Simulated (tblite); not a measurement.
## Geometry relaxation of C₆H₁₁FNP

The run: geometry relaxation of C₆H₁₁FNP, SMILES CNP1CCC(C)=C1F. Method and program: GFN2-xTB geometry optimisation, gas phase (tblite 0.8.0).

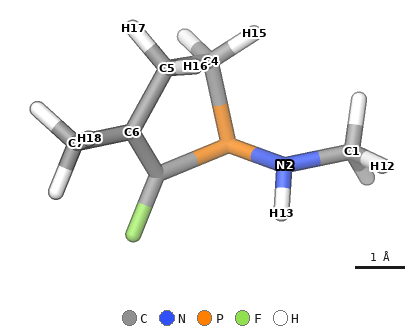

*The structure as given in the input (stick view, seen at a tilt; atoms are numbered from 1 in the order of the input).*

Bond lengths as drawn: C–C 1.34 to 1.55 Å, C–F 1.35 Å, C–H 1.09 to 1.10 Å, C–N 1.47 Å, C–P 1.84 to 1.88 Å, H–N 1.03 Å and N–P 1.69 Å.

The input:
```
{"job": {"kind": "relax", "xc": "GFN2-xTB", "basis": "xTB"}, "charge": 0, "multiplicity": 1}
C      3.074100     0.246300     0.747700
N      1.771400    -0.379500     0.489200
P      1.101000    -0.118200    -1.042900
C      0.103300     1.429700    -0.656500
C     -1.157500     0.964200     0.107800
C     -1.444300    -0.469800    -0.261000
C     -2.767500    -1.051800     0.070200
C     -0.419400    -1.130500    -0.819600
F     -0.496000    -2.435600    -1.164700
H      3.003900     1.338700     0.666300
H      3.837300    -0.124700     0.067200
H      3.382000     0.020800     1.772900
H      1.871000    -1.386200     0.673500
H     -0.179700     1.882900    -1.602700
H      0.669700     2.172100    -0.076800
H     -1.010400     1.045800     1.196700
H     -1.995900     1.619700    -0.162400
H     -2.957500    -0.990500     1.150000
H     -2.833300    -2.107200    -0.203900
H     -3.557600    -0.515500    -0.446700
```

The first line tells a small driver script what to run in tblite; the rest is the geometry in Å.

Machine: 1 CPU thread, shared host.

Run as:
```bash
OMP_NUM_THREADS=1 python <driver script> task.json out
```

Log:
```
step      E/eV     max force
  0    -778.78635    1.337
  1    -778.83510    0.738
  2    -778.85049    0.381
  3    -778.86192    0.277
  4    -778.87177    0.266
  5    -778.87606    0.150
  6    -778.87850    0.110
  7    -778.88015    0.108
  8    -778.88140    0.105
  9    -778.88200    0.055
 10    -778.88233    0.044
 11    -778.88257    0.038
 12    -778.88277    0.030
 13    -778.88293    0.027
 14    -778.88305    0.026
 15    -778.88317    0.026
 16    -778.88331    0.032
 17    -778.88349    0.038
 18    -778.88367    0.041
 19    -778.88384    0.036
 20    -778.88399    0.029
 21    -778.88414    0.032
 22    -778.88428    0.030
 23    -778.88442    0.035
 24    -778.88455    0.031
 25    -778.88470    0.032
 26    -778.88485    0.035
 27    -778.88500    0.026
 28    -778.88513    0.027
 29    -778.88525    0.028
 30    -778.88539    0.030
 31    -778.88556    0.034
 32    -778.88578    0.038
 33    -778.88604    0.034
 34    -778.88631    0.030
 35    -778.88653    0.029
 36    -778.88670    0.026
 37    -778.88685    0.023
 38    -778.88697    0.020
 39    -778.88706    0.023
 40    -778.88713    0.022
 41    -778.88721    0.022
 42    -778.88730    0.023
 43    -778.88737    0.023
 44    -778.88743    0.020
 45    -778.88748    0.019
 46    -778.88753    0.018
 47    -778.88759    0.017
 48    -778.88765    0.017
 49    -778.88770    0.014
 50    -778.88774    0.017
 51    -778.88778    0.013
 52    -778.88780    0.008
```

Trajectory as extended XYZ (Å, eV, eV/Å), 5 of the 53 frames kept, from step=0 to step=52:
```
20
Properties=species:S:1:pos:R:3:forces:R:3 step=0 energy=-778.78635
C     3.0741    0.2463    0.7477   -0.1520   0.0600   0.1770
N     1.7714   -0.3795    0.4892    0.4540  -0.3900   1.1960
P     1.1010   -0.1182   -1.0429   -0.1680   0.2470  -1.2070
C     0.1033    1.4297   -0.6565   -0.1520  -0.4040   0.5320
C    -1.1575    0.9642    0.1078    0.0780   0.1680  -0.2090
C    -1.4443   -0.4698   -0.2610    0.5030  -0.0410  -0.0060
C    -2.7675   -1.0518    0.0702   -0.2910  -0.3910   0.2970
C    -0.4194   -1.1305   -0.8196   -0.3830   0.6870   0.5510
F    -0.4960   -2.4356   -1.1647    0.1650   0.1730  -0.0590
H     3.0039    1.3387    0.6663   -0.0990  -0.3180  -0.1640
H     3.8373   -0.1247    0.0672    0.2360   0.1160  -0.0870
H     3.3820    0.0208    1.7729   -0.0860  -0.0380  -0.0910
H     1.8710   -1.3862    0.6735   -0.1410   0.3340  -0.1050
H    -0.1797    1.8829   -1.6027   -0.0090   0.0360  -0.1350
H     0.6697    2.1721   -0.0768   -0.0320  -0.2990  -0.2030
H    -1.0104    1.0458    1.1967   -0.0160  -0.0970  -0.3020
H    -1.9959    1.6197   -0.1624    0.0210  -0.2040   0.1240
H    -2.9575   -0.9905    1.1500    0.0520   0.1260  -0.2250
H    -2.8333   -2.1072   -0.2039    0.1220   0.1420  -0.0730
H    -3.5576   -0.5155   -0.4467   -0.1010   0.0940  -0.0100
20
Properties=species:S:1:pos:R:3:forces:R:3 step=13 energy=-778.88293
C     3.0757    0.2324    0.7521   -0.0070  -0.0040   0.0010
N     1.7762   -0.3865    0.5109    0.0210  -0.0020  -0.0070
P     1.1014   -0.1069   -1.0683    0.0160  -0.0150   0.0070
C     0.0905    1.4096   -0.6568    0.0040  -0.0010   0.0010
C    -1.1656    0.9721    0.1032    0.0000   0.0000   0.0110
C    -1.4478   -0.4602   -0.2407   -0.0030   0.0020  -0.0020
C    -2.7767   -1.0562    0.0787    0.0000  -0.0130   0.0060
C    -0.4157   -1.0903   -0.7938    0.0060   0.0090  -0.0020
F    -0.4451   -2.3900   -1.1678   -0.0020   0.0070   0.0120
H     2.9736    1.3116    0.6376   -0.0040  -0.0180  -0.0200
H     3.8661   -0.1104    0.0755   -0.0150  -0.0070   0.0140
H     3.3818    0.0216    1.7775   -0.0240   0.0040  -0.0040
H     1.8459   -1.3904    0.6688   -0.0070   0.0110  -0.0140
H    -0.1826    1.8754   -1.6066   -0.0040   0.0180  -0.0030
H     0.6897    2.1235   -0.0926   -0.0050   0.0160  -0.0030
H    -1.0056    1.0474    1.1815    0.0090   0.0030   0.0180
H    -2.0187    1.6064   -0.1467    0.0030   0.0030  -0.0090
H    -2.9696   -0.9819    1.1486   -0.0030   0.0000   0.0040
H    -2.8116   -2.1017   -0.2153    0.0020  -0.0090  -0.0050
H    -3.5671   -0.5149   -0.4412    0.0120  -0.0040  -0.0050
20
Properties=species:S:1:pos:R:3:forces:R:3 step=26 energy=-778.88485
C     3.0657    0.2243    0.7505    0.0130   0.0060   0.0080
N     1.7703   -0.3924    0.4988   -0.0100  -0.0030  -0.0040
P     1.1002   -0.0979   -1.0768   -0.0140   0.0070  -0.0050
C     0.0903    1.4189   -0.6559   -0.0010  -0.0100  -0.0060
C    -1.1618    0.9780    0.1100    0.0050   0.0010   0.0030
C    -1.4415   -0.4557   -0.2312   -0.0010   0.0050  -0.0120
C    -2.7674   -1.0614    0.0822    0.0050  -0.0030  -0.0040
C    -0.4124   -1.0827   -0.7925   -0.0080   0.0040  -0.0130
F    -0.4398   -2.3854   -1.1563   -0.0020   0.0050  -0.0110
H     2.9713    1.2983    0.5981    0.0090   0.0240  -0.0090
H     3.8684   -0.1440    0.1046    0.0200  -0.0170  -0.0090
H     3.3442    0.0439    1.7882    0.0020   0.0040   0.0350
H     1.8361   -1.3975    0.6466    0.0020  -0.0080   0.0070
H    -0.1902    1.8858   -1.6038    0.0100   0.0060   0.0090
H     0.6893    2.1357   -0.0936   -0.0090  -0.0110  -0.0160
H    -0.9956    1.0550    1.1875   -0.0050   0.0010   0.0080
H    -2.0163    1.6111   -0.1388    0.0010  -0.0060   0.0060
H    -2.9735   -0.9903    1.1498    0.0040   0.0130  -0.0040
H    -2.7884   -2.1068   -0.2138   -0.0120  -0.0080   0.0030
H    -3.5541   -0.5261   -0.4493   -0.0090  -0.0110   0.0130
20
Properties=species:S:1:pos:R:3:forces:R:3 step=39 energy=-778.88706
C     3.0661    0.2180    0.7552   -0.0010   0.0010   0.0010
N     1.7697   -0.3903    0.4833    0.0100   0.0000   0.0000
P     1.0971   -0.0852   -1.0903    0.0110   0.0030   0.0030
C     0.0861    1.4266   -0.6565   -0.0130  -0.0010   0.0040
C    -1.1610    0.9795    0.1144   -0.0070  -0.0140   0.0050
C    -1.4436   -0.4509   -0.2402    0.0080  -0.0150   0.0160
C    -2.7615   -1.0679    0.0879    0.0020   0.0020   0.0010
C    -0.4161   -1.0718   -0.8113    0.0020   0.0020  -0.0170
F    -0.4459   -2.3704   -1.1890    0.0030  -0.0030  -0.0060
H     3.0051    1.2831    0.5337   -0.0010  -0.0050  -0.0040
H     3.8911   -0.2066    0.1738   -0.0140  -0.0010  -0.0030
H     3.2908    0.0963    1.8159   -0.0020   0.0070  -0.0040
H     1.8297   -1.3959    0.6307   -0.0140   0.0030   0.0080
H    -0.2010    1.8993   -1.5991    0.0070   0.0020  -0.0080
H     0.6884    2.1412   -0.0954   -0.0090  -0.0030   0.0030
H    -0.9869    1.0457    1.1915   -0.0030  -0.0040   0.0020
H    -2.0185    1.6141   -0.1203    0.0090   0.0010  -0.0030
H    -2.9593   -0.9816    1.1560   -0.0030   0.0070  -0.0060
H    -2.7742   -2.1186   -0.1910    0.0090   0.0070   0.0020
H    -3.5614   -0.5540   -0.4450    0.0060   0.0110   0.0070
20
Properties=species:S:1:pos:R:3:forces:R:3 step=52 energy=-778.88780
C     3.0620    0.2156    0.7546   -0.0020  -0.0030  -0.0010
N     1.7633   -0.3866    0.4823   -0.0070   0.0030   0.0030
P     1.0999   -0.0785   -1.0938   -0.0020   0.0050   0.0010
C     0.0846    1.4290   -0.6545    0.0020  -0.0010  -0.0030
C    -1.1583    0.9740    0.1179    0.0040   0.0040   0.0010
C    -1.4367   -0.4556   -0.2407    0.0010   0.0020  -0.0030
C    -2.7544   -1.0687    0.0923   -0.0020  -0.0010  -0.0020
C    -0.4132   -1.0691   -0.8265    0.0020  -0.0030   0.0020
F    -0.4418   -2.3641   -1.2160    0.0000  -0.0030  -0.0010
H     3.0151    1.2738    0.4996    0.0010  -0.0010   0.0000
H     3.8886   -0.2356    0.1968    0.0020  -0.0020  -0.0030
H     3.2709    0.1242    1.8214    0.0030   0.0020   0.0010
H     1.8107   -1.3911    0.6397    0.0000   0.0030   0.0050
H    -0.2043    1.9031   -1.5959   -0.0020   0.0040   0.0020
H     0.6842    2.1438   -0.0908   -0.0020  -0.0030  -0.0030
H    -0.9835    1.0381    1.1949    0.0050  -0.0030   0.0030
H    -2.0186    1.6056   -0.1139    0.0020   0.0040  -0.0010
H    -2.9513   -0.9722    1.1595   -0.0030  -0.0020   0.0010
H    -2.7705   -2.1208   -0.1791    0.0050  -0.0060  -0.0020
H    -3.5520   -0.5542   -0.4433   -0.0070   0.0020   0.0000
```

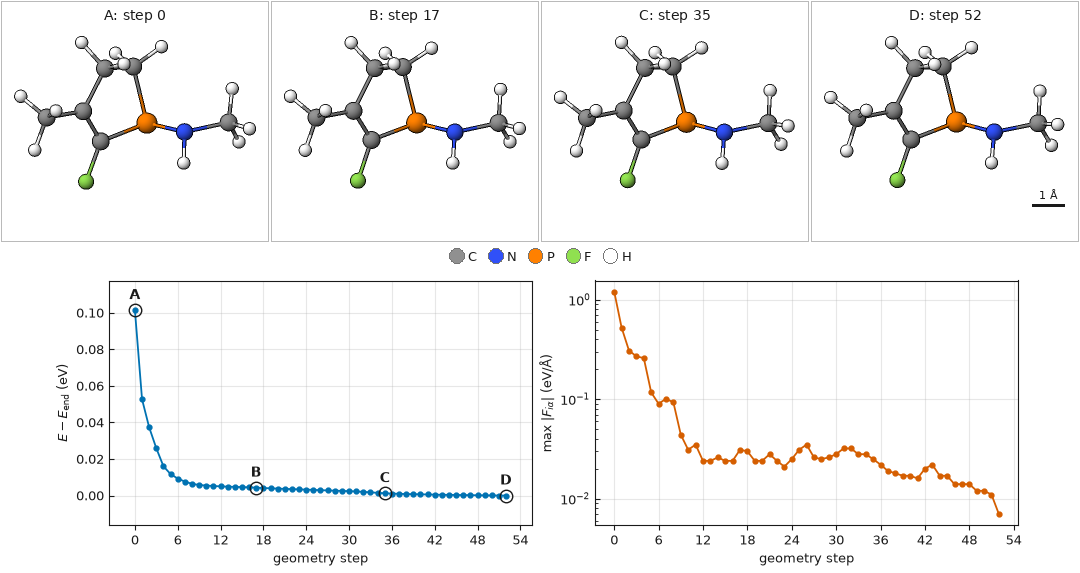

*Frames of the relaxation (ball-and-stick view, seen at a tilt) above the curves, on which the letters mark them (steps are counted from 0).*

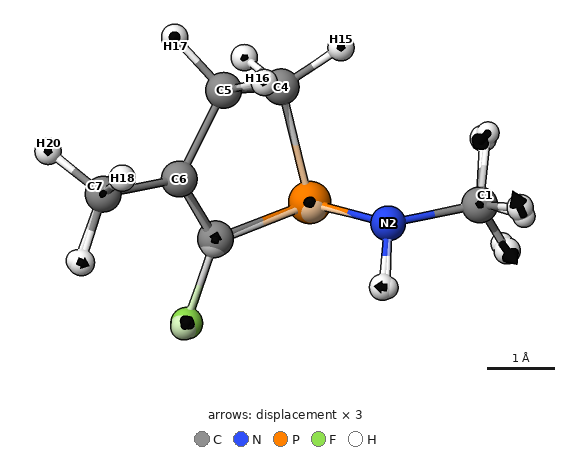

*Start (faint) and end (solid) with the displacements as black arrows, magnified 3 times (ball-and-stick view, seen at a tilt). The two geometries are laid on each other by the best rigid fit.*

After 52 geometry steps the energy has fallen by 0.101 eV. Largest force component: 1.2 eV/Å at the start, 0.007 eV/Å at the end. The largest moves after the best rigid fit, 0.18 Å, are those of H10 and H11. Largest moves by element: H 0.18 Å, F 0.10 Å, P 0.06 Å, C 0.06 Å, N 0.01 Å. Among the contacts that change: N2–P3 1.693 → 1.738 Å, C4–C5 1.546 → 1.532 Å, P3–C8 1.840 → 1.828 Å, C6–C8 1.341 → 1.329 Å. Among the angles that change: P3–C8–F9 123.1° → 119.6°, N2–P3–C8 97.6° → 95.0°, P3–C8–C6 114.3° → 116.8°. (Atoms are counted from 1 in the order of the input.)

Key numbers:

- outcome: converged
- total energy: −778.8878 eV
- peak memory: 0.18 GiB

Run time: the GFN2-xTB geometry optimisation behind this (20 atoms in its input) needed 0.34 s of wall time on one thread of Arm Neoverse V2. The machine was shared, so the time is rough.
